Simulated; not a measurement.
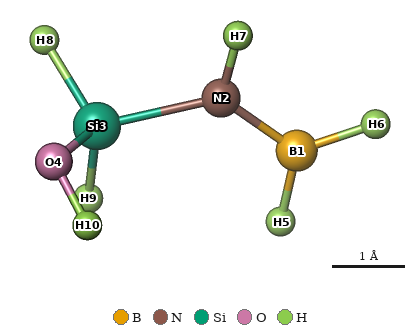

*The structure as given in the input (ball-and-stick view, seen at a tilt; atoms are numbered from 1 in the order of the input).*

Bond lengths as drawn: B–H 1.17 Å, B–N 1.39 Å, H–N 1.04 Å, H–O 1.02 Å, H–Si 1.44 to 1.45 Å, N–Si 1.78 Å and O–Si 1.71 Å.

## Molecular dynamics, with input and output: BSiNH₆O (part 1 of 2)

The run: molecular dynamics of BSiNH₆O, SMILES BN[SiH2]O. Method and program: RKS B3LYP/STO-3G.

It belongs to a series of runs on one base structure; here: dynamics from the start. Figures and captions count atoms from 1; the log counts them from 0 in places.

Input file
```yaml
crystal:
  periodic: [false, false, false]
  atoms:
    - { symbol: B, position_ang: [-0.140435, 1.728499, 0.064747] }
    - { symbol: "N", position_ang: [-0.105719, 0.472867, 0.655378] }
    - { symbol: Si, position_ang: [-0.308785, -1.102974, -0.147721] }
    - { symbol: O, position_ang: [1.172776, -1.94465, -0.231364] }
    - { symbol: H, position_ang: [-0.333197, 1.81165, -1.088265] }
    - { symbol: H, position_ang: [0.023249, 2.689238, 0.715273] }
    - { symbol: H, position_ang: [0.07955, 0.432585, 1.682183] }
    - { symbol: H, position_ang: [-1.167732, -1.934289, 0.663929] }
    - { symbol: H, position_ang: [-0.887369, -0.813382, -1.444061] }
    - { symbol: H, position_ang: [1.750961, -1.390844, -0.867298] }
basis:
  gaussian: { orbitals: STO-3G }
hamiltonian:
  xc: b3lyp
md:
  timestep: 0.5
  n_steps: 150
  ensemble: nvt_langevin
  temperature: 300.0
  initial_velocities: maxwell_boltzmann
  seed: 314417
  friction: 0.001
```

Machine: 1 thread of Arm Neoverse V1, 24 GiB of memory available, shared host.

Launch command:
```bash
dft run input.yaml --threads 1 --pin off --max-ram 2048MiB --backend cpu --events-out ev --progress --plain --runs-dir out
```

Output
```
Engine: dft, aarch64-unknown-linux-gnu
Functional definition: B3LYP
  parameter a0 = 0.2
  parameter ax = 0.72
  parameter ac = 0.81
  exchange = (1 - a0 - ax)*slater_x + ax*b88_x + a0*exact_x
  correlation = (1 - ac)*vwn_rpa_c + ac*lyp_c
423 factors; integrals over basis functions are off by at most 2.8e-5 eV
mean field evaluation 1: about -12040.2960 eV, gradient 2.6e1 eV
mean field evaluation 2: about -12039.8513 eV, gradient 3.1e1 eV
mean field evaluation 4: about -12042.6105 eV, gradient 4.7e-1 eV
mean field evaluation 8: about -12042.5625 eV, gradient 3.5e-2 eV
mean field -12042.56251891 eV, -442.5560098278 hartree, gradient 5.3e-5 eV, S^2 0.000000; 0 other end points of the search recorded, 0 dependent functions left out
the calculation of the forces begins
reference -12042.56269978 eV, -442.5560164746 hartree; 20, 20 occupied and 10, 10 virtual orbitals, 423 factors
md step     0: t =     0.00 fs  T =   270.0 K  F+E_penalty+E_count = -12042.56251891 eV  E_kin = 0.349002 eV  (21 SCF iters)
these checks for a lower state are left out or cut short: starts, cluster_reference, orbital_swaps, neighbouring_geometries, increment
423 factors; integrals over basis functions are off by at most 2.8e-5 eV
mean field evaluation 16: about -12042.5563 eV, gradient 1.2e-1 eV
mean field -12042.55635371 eV, -442.5557832608 hartree, gradient 1.4e-5 eV, S^2 0.000000; 0 other end points of the search recorded, 0 dependent functions left out
the calculation of the forces begins
reference -12042.55653460 eV, -442.5557899086 hartree; 20, 20 occupied and 10, 10 virtual orbitals, 423 factors
md step     1: t =     0.50 fs  T =   275.3 K  F+E_penalty+E_count = -12042.55635371 eV  E_kin = 0.355865 eV  (26 SCF iters)
[... from here on the SCF iterations and repeated set-up lines of each step are left out, up to the last step ...]
md step     2: t =     1.00 fs  T =   256.0 K  F+E_penalty+E_count = -12042.53932471 eV  E_kin = 0.330877 eV  (26 SCF iters)
md step     3: t =     1.50 fs  T =   239.3 K  F+E_penalty+E_count = -12042.51481572 eV  E_kin = 0.309316 eV  (26 SCF iters)
md step     4: t =     2.00 fs  T =   217.2 K  F+E_penalty+E_count = -12042.48654766 eV  E_kin = 0.280791 eV  (20 SCF iters)
md step     5: t =     2.50 fs  T =   192.4 K  F+E_penalty+E_count = -12042.45866886 eV  E_kin = 0.248664 eV  (19 SCF iters)
md step     6: t =     3.00 fs  T =   175.1 K  F+E_penalty+E_count = -12042.43368211 eV  E_kin = 0.226337 eV  (20 SCF iters)
md step     7: t =     3.50 fs  T =   160.4 K  F+E_penalty+E_count = -12042.41193526 eV  E_kin = 0.207331 eV  (20 SCF iters)
md step     8: t =     4.00 fs  T =   148.2 K  F+E_penalty+E_count = -12042.39260819 eV  E_kin = 0.191555 eV  (20 SCF iters)
md step     9: t =     4.50 fs  T =   136.1 K  F+E_penalty+E_count = -12042.37432962 eV  E_kin = 0.175975 eV  (21 SCF iters)
md step    10: t =     5.00 fs  T =   121.4 K  F+E_penalty+E_count = -12042.35622107 eV  E_kin = 0.156891 eV  (21 SCF iters)
md step    11: t =     5.50 fs  T =   108.5 K  F+E_penalty+E_count = -12042.33890497 eV  E_kin = 0.140281 eV  (21 SCF iters)
md step    12: t =     6.00 fs  T =   100.4 K  F+E_penalty+E_count = -12042.32401129 eV  E_kin = 0.129817 eV  (21 SCF iters)
md step    13: t =     6.50 fs  T =    92.5 K  F+E_penalty+E_count = -12042.31278967 eV  E_kin = 0.119531 eV  (21 SCF iters)
md step    14: t =     7.00 fs  T =    88.6 K  F+E_penalty+E_count = -12042.30668523 eV  E_kin = 0.114547 eV  (20 SCF iters)
md step    15: t =     7.50 fs  T =    89.6 K  F+E_penalty+E_count = -12042.30662940 eV  E_kin = 0.115799 eV  (20 SCF iters)
md step    16: t =     8.00 fs  T =    95.1 K  F+E_penalty+E_count = -12042.31219781 eV  E_kin = 0.122873 eV  (20 SCF iters)
md step    17: t =     8.50 fs  T =   107.8 K  F+E_penalty+E_count = -12042.32286143 eV  E_kin = 0.139300 eV  (20 SCF iters)
md step    18: t =     9.00 fs  T =   118.9 K  F+E_penalty+E_count = -12042.33725922 eV  E_kin = 0.153658 eV  (20 SCF iters)
md step    19: t =     9.50 fs  T =   133.9 K  F+E_penalty+E_count = -12042.35366900 eV  E_kin = 0.173132 eV  (22 SCF iters)
md step    20: t =    10.00 fs  T =   147.4 K  F+E_penalty+E_count = -12042.37111710 eV  E_kin = 0.190561 eV  (21 SCF iters)
md step    21: t =    10.50 fs  T =   158.7 K  F+E_penalty+E_count = -12042.38931116 eV  E_kin = 0.205096 eV  (21 SCF iters)
md step    22: t =    11.00 fs  T =   173.8 K  F+E_penalty+E_count = -12042.40790355 eV  E_kin = 0.224616 eV  (21 SCF iters)
md step    23: t =    11.50 fs  T =   190.9 K  F+E_penalty+E_count = -12042.42496889 eV  E_kin = 0.246749 eV  (21 SCF iters)
md step    24: t =    12.00 fs  T =   200.5 K  F+E_penalty+E_count = -12042.43800123 eV  E_kin = 0.259123 eV  (20 SCF iters)
md step    25: t =    12.50 fs  T =   206.7 K  F+E_penalty+E_count = -12042.44475292 eV  E_kin = 0.267214 eV  (26 SCF iters)
md step    26: t =    13.00 fs  T =   209.3 K  F+E_penalty+E_count = -12042.44353262 eV  E_kin = 0.270554 eV  (26 SCF iters)
md step    27: t =    13.50 fs  T =   204.1 K  F+E_penalty+E_count = -12042.43328883 eV  E_kin = 0.263809 eV  (26 SCF iters)
md step    28: t =    14.00 fs  T =   190.6 K  F+E_penalty+E_count = -12042.41503797 eV  E_kin = 0.246308 eV  (26 SCF iters)
md step    29: t =    14.50 fs  T =   168.1 K  F+E_penalty+E_count = -12042.39185948 eV  E_kin = 0.217262 eV  (20 SCF iters)
md step    30: t =    15.00 fs  T =   149.6 K  F+E_penalty+E_count = -12042.36818390 eV  E_kin = 0.193430 eV  (20 SCF iters)
md step    31: t =    15.50 fs  T =   131.1 K  F+E_penalty+E_count = -12042.34786691 eV  E_kin = 0.169515 eV  (20 SCF iters)
md step    32: t =    16.00 fs  T =   120.0 K  F+E_penalty+E_count = -12042.33378485 eV  E_kin = 0.155127 eV  (20 SCF iters)
md step    33: t =    16.50 fs  T =   115.9 K  F+E_penalty+E_count = -12042.32627222 eV  E_kin = 0.149869 eV  (20 SCF iters)
md step    34: t =    17.00 fs  T =   114.5 K  F+E_penalty+E_count = -12042.32371527 eV  E_kin = 0.148051 eV  (20 SCF iters)
md step    35: t =    17.50 fs  T =   114.3 K  F+E_penalty+E_count = -12042.32370052 eV  E_kin = 0.147804 eV  (20 SCF iters)
md step    36: t =    18.00 fs  T =   111.8 K  F+E_penalty+E_count = -12042.32402173 eV  E_kin = 0.144468 eV  (27 SCF iters)
md step    37: t =    18.50 fs  T =   111.1 K  F+E_penalty+E_count = -12042.32417033 eV  E_kin = 0.143600 eV  (27 SCF iters)
md step    38: t =    19.00 fs  T =   112.1 K  F+E_penalty+E_count = -12042.32466475 eV  E_kin = 0.144859 eV  (20 SCF iters)
md step    39: t =    19.50 fs  T =   116.7 K  F+E_penalty+E_count = -12042.32719137 eV  E_kin = 0.150816 eV  (22 SCF iters)
md step    40: t =    20.00 fs  T =   120.8 K  F+E_penalty+E_count = -12042.33430645 eV  E_kin = 0.156203 eV  (20 SCF iters)
md step    41: t =    20.50 fs  T =   130.7 K  F+E_penalty+E_count = -12042.34699157 eV  E_kin = 0.168919 eV  (20 SCF iters)
md step    42: t =    21.00 fs  T =   143.2 K  F+E_penalty+E_count = -12042.36419823 eV  E_kin = 0.185105 eV  (20 SCF iters)
md step    43: t =    21.50 fs  T =   156.7 K  F+E_penalty+E_count = -12042.38426050 eV  E_kin = 0.202521 eV  (20 SCF iters)
md step    44: t =    22.00 fs  T =   173.1 K  F+E_penalty+E_count = -12042.40489326 eV  E_kin = 0.223801 eV  (26 SCF iters)
md step    45: t =    22.50 fs  T =   189.2 K  F+E_penalty+E_count = -12042.42372139 eV  E_kin = 0.244558 eV  (26 SCF iters)
md step    46: t =    23.00 fs  T =   197.7 K  F+E_penalty+E_count = -12042.43902704 eV  E_kin = 0.255603 eV  (26 SCF iters)
md step    47: t =    23.50 fs  T =   205.3 K  F+E_penalty+E_count = -12042.45056365 eV  E_kin = 0.265394 eV  (26 SCF iters)
md step    48: t =    24.00 fs  T =   210.9 K  F+E_penalty+E_count = -12042.45877115 eV  E_kin = 0.272598 eV  (26 SCF iters)
md step    49: t =    24.50 fs  T =   215.8 K  F+E_penalty+E_count = -12042.46362206 eV  E_kin = 0.278887 eV  (27 SCF iters)
md step    50: t =    25.00 fs  T =   217.2 K  F+E_penalty+E_count = -12042.46400177 eV  E_kin = 0.280815 eV  (27 SCF iters)
md step    51: t =    25.50 fs  T =   212.1 K  F+E_penalty+E_count = -12042.45920701 eV  E_kin = 0.274145 eV  (27 SCF iters)
md step    52: t =    26.00 fs  T =   202.6 K  F+E_penalty+E_count = -12042.44897728 eV  E_kin = 0.261908 eV  (27 SCF iters)
md step    53: t =    26.50 fs  T =   190.7 K  F+E_penalty+E_count = -12042.43320293 eV  E_kin = 0.246483 eV  (27 SCF iters)
md step    54: t =    27.00 fs  T =   173.8 K  F+E_penalty+E_count = -12042.41277245 eV  E_kin = 0.224672 eV  (27 SCF iters)
md step    55: t =    27.50 fs  T =   158.2 K  F+E_penalty+E_count = -12042.38966807 eV  E_kin = 0.204497 eV  (27 SCF iters)
md step    56: t =    28.00 fs  T =   141.1 K  F+E_penalty+E_count = -12042.36722972 eV  E_kin = 0.182334 eV  (20 SCF iters)
md step    57: t =    28.50 fs  T =   122.4 K  F+E_penalty+E_count = -12042.34921090 eV  E_kin = 0.158203 eV  (20 SCF iters)
md step    58: t =    29.00 fs  T =   116.8 K  F+E_penalty+E_count = -12042.33761088 eV  E_kin = 0.150960 eV  (22 SCF iters)
md step    59: t =    29.50 fs  T =   113.3 K  F+E_penalty+E_count = -12042.33261400 eV  E_kin = 0.146489 eV  (20 SCF iters)
md step    60: t =    30.00 fs  T =   113.1 K  F+E_penalty+E_count = -12042.33234603 eV  E_kin = 0.146167 eV  (20 SCF iters)
md step    61: t =    30.50 fs  T =   110.3 K  F+E_penalty+E_count = -12042.33308745 eV  E_kin = 0.142638 eV  (19 SCF iters)
md step    62: t =    31.00 fs  T =   110.1 K  F+E_penalty+E_count = -12042.33251257 eV  E_kin = 0.142318 eV  (26 SCF iters)
md step    63: t =    31.50 fs  T =   111.5 K  F+E_penalty+E_count = -12042.33034531 eV  E_kin = 0.144160 eV  (26 SCF iters)
md step    64: t =    32.00 fs  T =   109.1 K  F+E_penalty+E_count = -12042.32700095 eV  E_kin = 0.141023 eV  (20 SCF iters)
md step    65: t =    32.50 fs  T =   108.2 K  F+E_penalty+E_count = -12042.32489766 eV  E_kin = 0.139893 eV  (20 SCF iters)
md step    66: t =    33.00 fs  T =   109.1 K  F+E_penalty+E_count = -12042.32691304 eV  E_kin = 0.141032 eV  (20 SCF iters)
md step    67: t =    33.50 fs  T =   115.8 K  F+E_penalty+E_count = -12042.33474714 eV  E_kin = 0.149717 eV  (20 SCF iters)
md step    68: t =    34.00 fs  T =   128.8 K  F+E_penalty+E_count = -12042.34869009 eV  E_kin = 0.166548 eV  (20 SCF iters)
md step    69: t =    34.50 fs  T =   144.5 K  F+E_penalty+E_count = -12042.36718014 eV  E_kin = 0.186793 eV  (26 SCF iters)
md step    70: t =    35.00 fs  T =   160.2 K  F+E_penalty+E_count = -12042.38740464 eV  E_kin = 0.207081 eV  (26 SCF iters)
md step    71: t =    35.50 fs  T =   169.6 K  F+E_penalty+E_count = -12042.40588059 eV  E_kin = 0.219230 eV  (26 SCF iters)
md step    72: t =    36.00 fs  T =   177.8 K  F+E_penalty+E_count = -12042.42034010 eV  E_kin = 0.229847 eV  (26 SCF iters)
md step    73: t =    36.50 fs  T =   187.0 K  F+E_penalty+E_count = -12042.43045336 eV  E_kin = 0.241728 eV  (26 SCF iters)
md step    74: t =    37.00 fs  T =   192.4 K  F+E_penalty+E_count = -12042.43611956 eV  E_kin = 0.248687 eV  (26 SCF iters)
md step    75: t =    37.50 fs  T =   192.9 K  F+E_penalty+E_count = -12042.43794564 eV  E_kin = 0.249396 eV  (26 SCF iters)
md step    76: t =    38.00 fs  T =   192.1 K  F+E_penalty+E_count = -12042.43720551 eV  E_kin = 0.248331 eV  (20 SCF iters)
md step    77: t =    38.50 fs  T =   193.4 K  F+E_penalty+E_count = -12042.43422863 eV  E_kin = 0.250036 eV  (20 SCF iters)
md step    78: t =    39.00 fs  T =   188.1 K  F+E_penalty+E_count = -12042.42927482 eV  E_kin = 0.243132 eV  (22 SCF iters)
md step    79: t =    39.50 fs  T =   182.8 K  F+E_penalty+E_count = -12042.42263048 eV  E_kin = 0.236262 eV  (27 SCF iters)
md step    80: t =    40.00 fs  T =   179.8 K  F+E_penalty+E_count = -12042.41451853 eV  E_kin = 0.232407 eV  (27 SCF iters)
md step    81: t =    40.50 fs  T =   177.0 K  F+E_penalty+E_count = -12042.40573985 eV  E_kin = 0.228752 eV  (25 SCF iters)
md step    82: t =    41.00 fs  T =   170.7 K  F+E_penalty+E_count = -12042.39744151 eV  E_kin = 0.220590 eV  (21 SCF iters)
md step    83: t =    41.50 fs  T =   163.0 K  F+E_penalty+E_count = -12042.39059488 eV  E_kin = 0.210695 eV  (21 SCF iters)
md step    84: t =    42.00 fs  T =   160.8 K  F+E_penalty+E_count = -12042.38593069 eV  E_kin = 0.207857 eV  (21 SCF iters)
md step    85: t =    42.50 fs  T =   152.5 K  F+E_penalty+E_count = -12042.38327551 eV  E_kin = 0.197086 eV  (21 SCF iters)
md step    86: t =    43.00 fs  T =   151.1 K  F+E_penalty+E_count = -12042.38159599 eV  E_kin = 0.195345 eV  (20 SCF iters)
md step    87: t =    43.50 fs  T =   149.2 K  F+E_penalty+E_count = -12042.37956913 eV  E_kin = 0.192880 eV  (20 SCF iters)
md step    88: t =    44.00 fs  T =   146.3 K  F+E_penalty+E_count = -12042.37619728 eV  E_kin = 0.189080 eV  (26 SCF iters)
md step    89: t =    44.50 fs  T =   143.9 K  F+E_penalty+E_count = -12042.37084501 eV  E_kin = 0.185962 eV  (26 SCF iters)
md step    90: t =    45.00 fs  T =   138.7 K  F+E_penalty+E_count = -12042.36384483 eV  E_kin = 0.179283 eV  (26 SCF iters)
md step    91: t =    45.50 fs  T =   130.4 K  F+E_penalty+E_count = -12042.35711260 eV  E_kin = 0.168597 eV  (20 SCF iters)
md step    92: t =    46.00 fs  T =   128.2 K  F+E_penalty+E_count = -12042.35369696 eV  E_kin = 0.165683 eV  (20 SCF iters)
md step    93: t =    46.50 fs  T =   132.2 K  F+E_penalty+E_count = -12042.35683289 eV  E_kin = 0.170921 eV  (20 SCF iters)
md step    94: t =    47.00 fs  T =   143.4 K  F+E_penalty+E_count = -12042.36729845 eV  E_kin = 0.185395 eV  (20 SCF iters)
md step    95: t =    47.50 fs  T =   152.4 K  F+E_penalty+E_count = -12042.38272261 eV  E_kin = 0.196980 eV  (21 SCF iters)
md step    96: t =    48.00 fs  T =   166.3 K  F+E_penalty+E_count = -12042.39962864 eV  E_kin = 0.214918 eV  (21 SCF iters)
md step    97: t =    48.50 fs  T =   175.1 K  F+E_penalty+E_count = -12042.41406864 eV  E_kin = 0.226336 eV  (27 SCF iters)
md step    98: t =    49.00 fs  T =   183.2 K  F+E_penalty+E_count = -12042.42292148 eV  E_kin = 0.236847 eV  (22 SCF iters)
md step    99: t =    49.50 fs  T =   185.2 K  F+E_penalty+E_count = -12042.42549293 eV  E_kin = 0.239407 eV  (26 SCF iters)
md step   100: t =    50.00 fs  T =   186.5 K  F+E_penalty+E_count = -12042.42276548 eV  E_kin = 0.241080 eV  (27 SCF iters)
md step   101: t =    50.50 fs  T =   176.7 K  F+E_penalty+E_count = -12042.41739117 eV  E_kin = 0.228466 eV  (21 SCF iters)
md step   102: t =    51.00 fs  T =   172.7 K  F+E_penalty+E_count = -12042.41290413 eV  E_kin = 0.223197 eV  (21 SCF iters)
md step   103: t =    51.50 fs  T =   176.9 K  F+E_penalty+E_count = -12042.41158243 eV  E_kin = 0.228697 eV  (20 SCF iters)
md step   104: t =    52.00 fs  T =   179.8 K  F+E_penalty+E_count = -12042.41330069 eV  E_kin = 0.232431 eV  (20 SCF iters)
md step   105: t =    52.50 fs  T =   181.6 K  F+E_penalty+E_count = -12042.41656462 eV  E_kin = 0.234722 eV  (20 SCF iters)
md step   106: t =    53.00 fs  T =   187.1 K  F+E_penalty+E_count = -12042.41890619 eV  E_kin = 0.241855 eV  (26 SCF iters)
md step   107: t =    53.50 fs  T =   185.7 K  F+E_penalty+E_count = -12042.41787681 eV  E_kin = 0.240053 eV  (26 SCF iters)
md step   108: t =    54.00 fs  T =   179.2 K  F+E_penalty+E_count = -12042.41212841 eV  E_kin = 0.231668 eV  (26 SCF iters)
md step   109: t =    54.50 fs  T =   166.5 K  F+E_penalty+E_count = -12042.40211710 eV  E_kin = 0.215243 eV  (26 SCF iters)
md step   110: t =    55.00 fs  T =   155.9 K  F+E_penalty+E_count = -12042.38977913 eV  E_kin = 0.201455 eV  (27 SCF iters)
md step   111: t =    55.50 fs  T =   149.1 K  F+E_penalty+E_count = -12042.37801414 eV  E_kin = 0.192728 eV  (20 SCF iters)
md step   112: t =    56.00 fs  T =   142.0 K  F+E_penalty+E_count = -12042.36936625 eV  E_kin = 0.183580 eV  (20 SCF iters)
md step   113: t =    56.50 fs  T =   136.9 K  F+E_penalty+E_count = -12042.36508862 eV  E_kin = 0.176963 eV  (20 SCF iters)
md step   114: t =    57.00 fs  T =   135.8 K  F+E_penalty+E_count = -12042.36428920 eV  E_kin = 0.175574 eV  (21 SCF iters)
md step   115: t =    57.50 fs  T =   135.8 K  F+E_penalty+E_count = -12042.36477394 eV  E_kin = 0.175565 eV  (20 SCF iters)
md step   116: t =    58.00 fs  T =   137.4 K  F+E_penalty+E_count = -12042.36586414 eV  E_kin = 0.177626 eV  (21 SCF iters)
md step   117: t =    58.50 fs  T =   138.5 K  F+E_penalty+E_count = -12042.36773712 eV  E_kin = 0.179082 eV  (20 SCF iters)
md step   118: t =    59.00 fs  T =   142.8 K  F+E_penalty+E_count = -12042.37116062 eV  E_kin = 0.184569 eV  (22 SCF iters)
md step   119: t =    59.50 fs  T =   146.3 K  F+E_penalty+E_count = -12042.37764660 eV  E_kin = 0.189107 eV  (20 SCF iters)
md step   120: t =    60.00 fs  T =   159.6 K  F+E_penalty+E_count = -12042.38831521 eV  E_kin = 0.206349 eV  (20 SCF iters)
md step   121: t =    60.50 fs  T =   175.0 K  F+E_penalty+E_count = -12042.40292211 eV  E_kin = 0.226211 eV  (20 SCF iters)
md step   122: t =    61.00 fs  T =   190.2 K  F+E_penalty+E_count = -12042.41955602 eV  E_kin = 0.245884 eV  (26 SCF iters)
md step   123: t =    61.50 fs  T =   199.3 K  F+E_penalty+E_count = -12042.43498574 eV  E_kin = 0.257627 eV  (26 SCF iters)
md step   124: t =    62.00 fs  T =   208.9 K  F+E_penalty+E_count = -12042.44580656 eV  E_kin = 0.270088 eV  (26 SCF iters)
md step   125: t =    62.50 fs  T =   210.3 K  F+E_penalty+E_count = -12042.44953060 eV  E_kin = 0.271783 eV  (26 SCF iters)
```

Run time: the B3LYP/STO-3G dynamics run behind this (10 atoms in its input) took 3.9 min on one thread of Arm Neoverse V1. The machine was shared, so the time is rough. The program was a development build.
